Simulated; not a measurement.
## Geometry relaxation of BPF (part 1 of 3)

BPF (slab, 3 atoms in the cell), computed with DFT PBE+D3(BJ), scalar-relativistic, plane waves, PAW, spin-polarised.

The input holds or restrains some coordinates. Forces given for the steps count only the free coordinates. Figures and captions count atoms from 1; the log counts them from 0 in places.

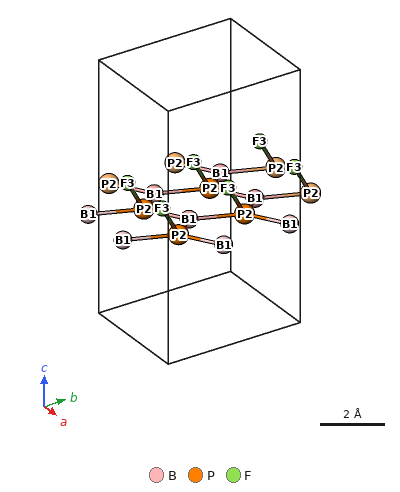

The input geometry (ball-and-stick view of the 2 × 2 repeat of the cell, with the vacuum cut short, seen slightly off an axis; neighbours outside the cell are drawn fainter; atoms are numbered from 1 in the order of the input). An atom can appear more than once, as a periodic image.

**The input**
```yaml
crystal:
  lattice:
    - [3.2059830106, 0.0, 0.0]
    - [-1.6029915053, 2.7764627313, 0.0]
    - [0.0, 0.0, 15.5]
  atoms:
    - { symbol: B, position: [0.3333333333, 0.6666666667, 0.2580645161] }
    - { symbol: P, position: [0.6666666667, 0.3333333333, 0.2580645161] }
    - { symbol: F, position: [0.8333333333, 1.0, 0.3364021293], spin: 1.0 }
basis:
  ecutwfc: 420
kpoints:
  mp_grid: { grid: [9, 9, 1] }
hamiltonian:
  xc: pbe
  dispersion: d3bj
scf:
  occupations: { method: gaussian, width: 0.05 }
output:
  forces: true
  eigenvalues: true
  populations: true
magnetization:
  spin_polarized: true
relax:
  adjacent_minimum: "off"
  f_tol: 0.025
  max_steps: 16
  constraints: [{ sites: [0, 1] }, { sites: [2], fix: xy }]
efield:
  axis: 3
  dipole_correction: true
  ramp_width: 0.04
```

Run on 1 thread of Intel Xeon @ 2.50GHz (Skylake/Cascade Lake), 64 GiB of memory available, shared host.

Command:
```bash
dft run input.yaml --threads 1 --pin off --max-ram 3072MiB --backend cpu --events-out ev --progress --plain --runs-dir out
```

**The program's output**
```
Engine: dft, x86_64-unknown-linux-gnu
Pseudopotentials: kind: paw
Pseudopotential: B, paw, valence charge 3, recommended cutoff 420 eV (normal), B.paw
Pseudopotential: P, paw, valence charge 5, recommended cutoff 420 eV (normal), P.paw
Pseudopotential: F, paw, valence charge 7, recommended cutoff 420 eV (normal), F.paw
Functional definition: PBE
  parameter kappa = 0.804
  parameter beta = 0.06672455060314922
  exchange = pbe_x(kappa = kappa, mu = beta*pi^2/3)
  correlation = pbe_c(beta = beta)
Crystal: 3 atoms, lattice volume = 137.970 Å³
Basis set: ecut = 420 eV, 2763 PW (Γ), exchange–correlation on 48×48×216 points (8 copies of the dense FFT grid, shifted against one another)
Bands: 12, of which v1, the nominal top of the filled ones, is band 8 counted from 1 (7 counted from 0)
Symmetry: 1 space group operations
k-points: 41 of 81 (time reversal used)
Non-local potential: B, projectors of the file, l = 0: 2, l = 1: 2, l = 2: 1
Non-local potential: P, projectors of the file, l = 0: 2, l = 1: 2, l = 2: 2
Non-local potential: F, projectors of the file, l = 0: 2, l = 1: 2, l = 2: 1
PAW form: soft (Blöchl's): semilocal exchange-correlation on the pseudo side does not see the compensation charge
PAW one-centre angular grid: B, 110 points (default); XC on 64 Gauss nodes
PAW one-centre angular grid: P, 110 points (default); XC on 64 Gauss nodes
PAW one-centre angular grid: F, 110 points (default); XC on 64 Gauss nodes
Initial density: superposition of atomic densities (neutral atoms: chi_scale 0, normalization atom)
Starting moments: Σ|m| = 1 μB on 1 of 3 sites
Initial wavefunctions: pseudopotential atomic-orbital guess
Functional: x = pbe(κ = 0.804, μ = 0.2195149727645171), c = pbe(β = 0.06672455060314922)
SCF iter   1: F=—  HF=-1718.531622 eV  |F-HF|=—  |Δ(HF+E_count)|=         —  Δρ=4.62e-2 (↑2.68e-2 ↓4.62e-2)  dr2=3.44e0  dr2_m=9.46e-1  M=0.089 μB ∫|m|=0.192 μB  β_m=0.30  ethr=3.10e-3  p=0.000 e·Å  D=1.13e-6 V/Å  ΔV_dip=-0.00 eV  dr2_dipole=3.26e-2  V_vac-E_F(+/−)=6.85/6.85 eV  ⟨swp⟩=9.1  Hψ=8892  notcnv=0
efield: sawtooth ramp at fractional position 0.7772 (placed from the atoms, in the widest stretch of the axis that holds none; the zero of the levels goes with the place), width 0.0400; the density the first Hamiltonian is built on has a dipole p = 0.000 e·Å; the dipole correction subtracts the counter field D = 1.13e-6 V/Å, which shifts the + side's vacuum level by -0.00 eV against the − side's; the planar-averaged density in the ramp window peaks in size at 1.6e-6 e/Å³
preconditioner: auto → none  [insulator: Δε(μ)=0.089 eV  Ē_g=12.236 eV  σ=0.050 eV  W_gap=0.58  n_scr=8 (ndim 8)  ℏωp=11.4 eV  f_vac=0.679  D(μ)=0.45/eV (n_scr^D=2)  ε∞_Penn≈1.9]
SCF iter   2: F=—  HF=-1717.796218 eV  |F-HF|=—  |Δ(HF+E_count)|=   7.35e-1  Δρ=2.45e-2 (↑2.45e-2 ↓2.30e-2)  dr2=8.24e-1  dr2_m=4.99e-1  M=0.088 μB ∫|m|=0.172 μB  β_m=0.30  ethr=3.10e-3  p=-0.067 e·Å  D=-8.77e-2 V/Å  ΔV_dip=1.36 eV  dr2_dipole=1.31e-2  V_vac-E_F(+/−)=6.41/5.05 eV  ⟨swp⟩=3.2  Hψ=2864  notcnv=0  defer=34  κ⁻¹=1.0e0(r=1)
preconditioner: auto → LDOS  [metal: Δε(μ)=0.067 eV  Ē_g=11.564 eV  σ=0.050 eV  W_gap=0.48  n_scr=8 (ndim 8)  ℏωp=11.4 eV  f_vac=0.687  D(μ)=0.42/eV (n_scr^D=2)]
spin=Collinear: LDOS preconditioning applied to the charge; magnetization (m = ρ↑ − ρ↓) channel mixes plain (no charge-response kernel on spin).
SCF iter   3: F=—  HF=-1717.679794 eV  |F-HF|=—  |Δ(HF+E_count)|=   1.16e-1  Δρ=1.84e-2 (↑1.84e-2 ↓1.55e-2)  dr2=2.46e-1  dr2_m=2.88e-1  M=0.070 μB ∫|m|=0.138 μB  β_m=0.30  ethr=3.10e-3  p=-0.062 e·Å  D=-8.07e-2 V/Å  ΔV_dip=1.25 eV  dr2_dipole=3.13e-3  V_vac-E_F(+/−)=5.94/4.69 eV  ⟨swp⟩=3.4  Hψ=2234  notcnv=0  defer=33  κ⁻¹=8.3e-2(r=2)
SCF iter   4: F=—  HF=-1717.659546 eV  |F-HF|=—  |Δ(HF+E_count)|=   2.02e-2  Δρ=1.26e-2 (↑1.26e-2 ↓1.12e-2)  dr2=1.93e-2  dr2_m=1.72e-1  M=0.043 μB ∫|m|=0.104 μB  β_m=0.30  ethr=1.64e-3  p=-0.056 e·Å  D=-7.32e-2 V/Å  ΔV_dip=1.13 eV  dr2_dipole=2.17e-4  V_vac-E_F(+/−)=5.58/4.44 eV  ⟨swp⟩=3.7  Hψ=2231  notcnv=0  defer=34  κ⁻¹=1.5e-3(r=3)
SCF iter   5: F=—  HF=-1717.684417 eV  |F-HF|=—  |Δ(HF+E_count)|=   2.49e-2  Δρ=9.27e-3 (↑8.49e-3 ↓9.27e-3)  dr2=1.38e-3  dr2_m=9.94e-2  M=0.032 μB ∫|m|=0.081 μB  β_m=0.30  ethr=1.29e-4  p=-0.062 e·Å  D=-8.19e-2 V/Å  ΔV_dip=1.27 eV  dr2_dipole=2.94e-5  V_vac-E_F(+/−)=5.67/4.40 eV  ⟨swp⟩=3.9  Hψ=2438  notcnv=0  defer=32  κ⁻¹=2.1e-5(r=4)
SCF iter   6: F=—  HF=-1717.698403 eV  |F-HF|=—  |Δ(HF+E_count)|=   1.40e-2  Δρ=6.93e-3 (↑6.65e-3 ↓6.93e-3)  dr2=5.85e-4  dr2_m=5.82e-2  M=0.021 μB ∫|m|=0.063 μB  β_m=0.30  ethr=9.23e-6  p=-0.061 e·Å  D=-8.04e-2 V/Å  ΔV_dip=1.25 eV  dr2_dipole=3.69e-7  V_vac-E_F(+/−)=5.64/4.39 eV  ⟨swp⟩=2.6  Hψ=1797  notcnv=0  defer=32  κ⁻¹=2.1e-5(r=5)
SCF iter   7: F=—  HF=-1717.706669 eV  |F-HF|=—  |Δ(HF+E_count)|=   8.27e-3  Δρ=5.18e-3 (↑5.18e-3 ↓5.15e-3)  dr2=3.26e-5  dr2_m=3.37e-2  M=0.016 μB ∫|m|=0.050 μB  β_m=0.33  ethr=3.90e-6  p=-0.061 e·Å  D=-7.95e-2 V/Å  ΔV_dip=1.23 eV  dr2_dipole=4.10e-9  V_vac-E_F(+/−)=5.63/4.40 eV  ⟨swp⟩=3.0  Hψ=1989  notcnv=0  defer=33
Mixer restart at iter 7: flushing history
spin-set hold released at iteration 7 (site moments contracting): the magnetisation degrees of freedom join the quasi-Newton model from the next iteration; the mixer history was flushed
SCF iter   8: F=—  HF=-1717.711476 eV  |F-HF|=—  |Δ(HF+E_count)|=   4.81e-3  Δρ=3.78e-3 (↑3.78e-3 ↓3.78e-3)  dr2=1.71e-5  dr2_m=1.81e-2  M=0.013 μB ∫|m|=0.039 μB  β_m=0.65  ethr=1.04e-7  p=-0.061 e·Å  D=-7.95e-2 V/Å  ΔV_dip=1.23 eV  dr2_dipole=2.12e-7  V_vac-E_F(+/−)=5.64/4.41 eV  ⟨swp⟩=13.1  Hψ=8114  notcnv=0
density mixer auto → msr1: a metal under ldos (density of states about μ 0.55 of a free-electron gas's, 8 screened modes)
SCF iter   9: F=—  HF=-1717.717233 eV  |F-HF|=—  |Δ(HF+E_count)|=   5.76e-3  Δρ=1.81e-4 (↑1.81e-4 ↓1.51e-4)  dr2=3.38e-6  dr2_m=3.43e-5  M=0.002 μB ∫|m|=0.005 μB  β_m=0.82  ethr=1.04e-7  p=-0.061 e·Å  D=-8.00e-2 V/Å  ΔV_dip=1.24 eV  dr2_dipole=2.09e-7  V_vac-E_F(+/−)=5.65/4.41 eV  ⟨swp⟩=12.7  Hψ=7622  notcnv=0
SCF iter  10: F=—  HF=-1717.717314 eV  |F-HF|=—  |Δ(HF+E_count)|=   8.16e-5  Δρ=6.34e-5 (↑4.85e-5 ↓6.34e-5)  dr2=1.34e-6  dr2_m=3.82e-6  M=0.001 μB ∫|m|=0.002 μB  β_m=0.91  ethr=2.25e-8  p=-0.061 e·Å  D=-7.99e-2 V/Å  ΔV_dip=1.24 eV  dr2_dipole=1.52e-7  V_vac-E_F(+/−)=5.65/4.41 eV  ⟨swp⟩=9.1  Hψ=5860  notcnv=0
SCF iter  11: F=—  HF=-1717.717321 eV  |F-HF|=—  |Δ(HF+E_count)|=   6.63e-6  Δρ=1.83e-5 (↑1.83e-5 ↓1.16e-5)  dr2=1.56e-6  dr2_m=1.24e-7  M=0.000 μB ∫|m|=0.001 μB  β_m=0.79  ethr=8.94e-9  p=-0.061 e·Å  D=-8.00e-2 V/Å  ΔV_dip=1.24 eV  dr2_dipole=1.99e-7  V_vac-E_F(+/−)=5.65/4.41 eV  ⟨swp⟩=7.0  Hψ=4975  notcnv=0
SCF iter  12: F=—  HF=-1717.717321 eV  |F-HF|=—  |Δ(HF+E_count)|=   6.28e-7  Δρ=6.26e-6 (↑5.89e-6 ↓6.26e-6)  dr2=1.50e-8  dr2_m=4.47e-8  M=0.000 μB ∫|m|=0.000 μB  β_m=0.90  ethr=8.94e-9  p=-0.061 e·Å  D=-7.99e-2 V/Å  ΔV_dip=1.24 eV  dr2_dipole=1.67e-9  V_vac-E_F(+/−)=5.65/4.41 eV  ⟨swp⟩=7.3  Hψ=4446  notcnv=0
SCF iter  13: F=—  HF=-1717.717322 eV  |F-HF|=—  |Δ(HF+E_count)|=   1.14e-7  Δρ=2.95e-6 (↑2.88e-6 ↓2.95e-6)  dr2=1.12e-8  dr2_m=7.09e-9  M=0.000 μB ∫|m|=0.000 μB  β_m=0.90  ethr=9.98e-11  p=-0.061 e·Å  D=-8.00e-2 V/Å  ΔV_dip=1.24 eV  dr2_dipole=4.98e-10  V_vac-E_F(+/−)=5.65/4.41 eV  ⟨swp⟩=4.8  Hψ=3807  notcnv=0
SCF iter  14: F=-1717.717322 eV  HF=-1717.717322 eV  |F-HF|=3.73e-9  |Δ(HF+E_count)|=   4.86e-8  Δρ=7.21e-7 (↑7.21e-7 ↓7.09e-7)  dr2=4.95e-10  dr2_m=4.57e-10  M=0.000 μB ∫|m|=0.000 μB  ethr=7.48e-11  p=-0.061 e·Å  D=-8.00e-2 V/Å  ΔV_dip=1.24 eV  dr2_dipole=1.79e-11  V_vac-E_F(+/−)=5.65/4.41 eV  ⟨swp⟩=4.5  Hψ=3425  notcnv=0
WARN: the starting moments were not kept: the SCF closed with an absolute magnetisation of 4.5e-5 μB, where they sum to 1 μB in size (1 site). That is at most 0.1 of that sum. Measured as dr2_m measures the in/out step, that magnetisation stands 5.1e-10 eV from none, at or under the dr2_threshold of 1.6e-5 eV: it is no larger than a step whose dr2_m would equal this threshold. The system may hold no moment; this SCF shows only that its start led to no more than that. To try another start: raise the starting moments (crystal.atoms[].spin, magnetization.per_species, magnetization.initial_magnetization, or on a non-collinear deck that types none of these the spinor_matrix: blocks that start its atoms; where the total moment is fixed, keep their sum and leave initial_magnetization as it is; typed ones take the place of any that the run laid by itself, positive ones on a crystal's lanthanoids without a Hubbard term where scf.initial_density.shell_occupations: [] is typed) or, if the notice of its spin-set hold's release reads "site moments contracting" or "site moments show no strong build", lengthen the hold (scf.mixing.spin_hold: { on: { confirm: 4 } }). Each may lead to a state that holds a moment. A second SCF, from the converged charge density, with the starting moments and any scf.initial_density.shell_occupations laid on it anew, would have followed, and was not run: the deck does not ask for one (magnetization.retry_lost_moments is false, the default). To let it run, set magnetization.retry_lost_moments: true and run the deck again, where that key's refused combinations let it; where memory then withholds it, that run's warning says so.
SCF 1 converged in 14 iterations: F = -1717.717322 eV  dr2 = 4.95e-10
  greatest PAW one-centre occupation: 0.943 electrons in one spin orbital (limit 2), on the F atom at site 2 (counted from 0), in its partial waves of l = 0
relax step   1: F+E_penalty+E_count = -1717.71732159 eV  Δ(F+E_penalty+E_count) = +0.000e0 eV  max|allowed force component| = 4.045e0 eV/Å  Δτ_max = 0.0000 Å  (14 SCF iters, dr2 threshold 1.56e-5 eV, accepted)
Initial density: handed on by an earlier stage of this run
Starting moments: Σ|m| = 1 μB on 1 of 3 sites; this step starts from the density that it was given
Initial wavefunctions: those handed on with the density
iter 1 solved again at ethr=1.45e-3 eV; its pass at ethr=3.10e-3 eV (dr2=2.17e-1 eV) is discarded
```

Timing: the PBE+D3(BJ) relaxation behind this (3 atoms in its input) took 2.3 min of wall time on one thread of Intel Xeon Platinum 8259CL (Skylake/Cascade Lake). The machine was shared with other jobs. The program was a development build.
